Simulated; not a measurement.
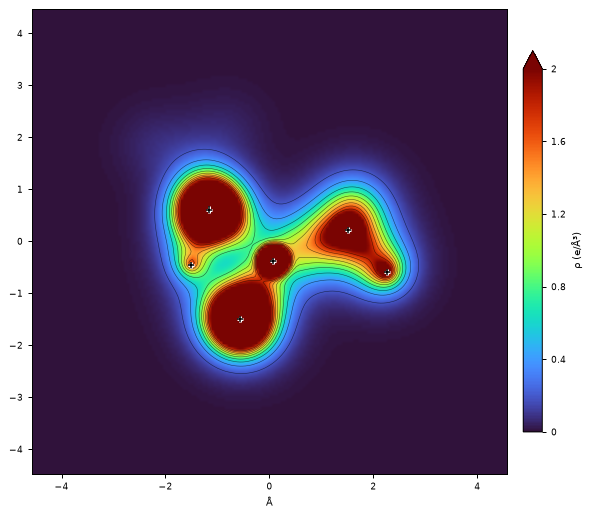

The electron density on a plane through atoms (crosses mark nuclei in the plane).

The calculation used RKS PBE0-D4/def2-TZVPP.

Candidates:
A. C2H7BO2
B. CH4AlFS···H2
C. C2H7NSi

### Which candidate gave the map?

Candidate A: C2H7BO2 on the plane of atoms O2, B1 and O4, which holds B, O, H and C. B–O (1.29 Å): ρ is about 2.6 e/Å³ halfway. C–B (1.55 Å): ρ is about 1.5 e/Å³ halfway.

Run times: 3 timed runs behind this (PBE0-D4/def2-TZVPP) took 2.1 to 4.8 s of wall time each, on 4 threads of Arm Neoverse V1 or Arm Neoverse V2. Shared hosts; development build.
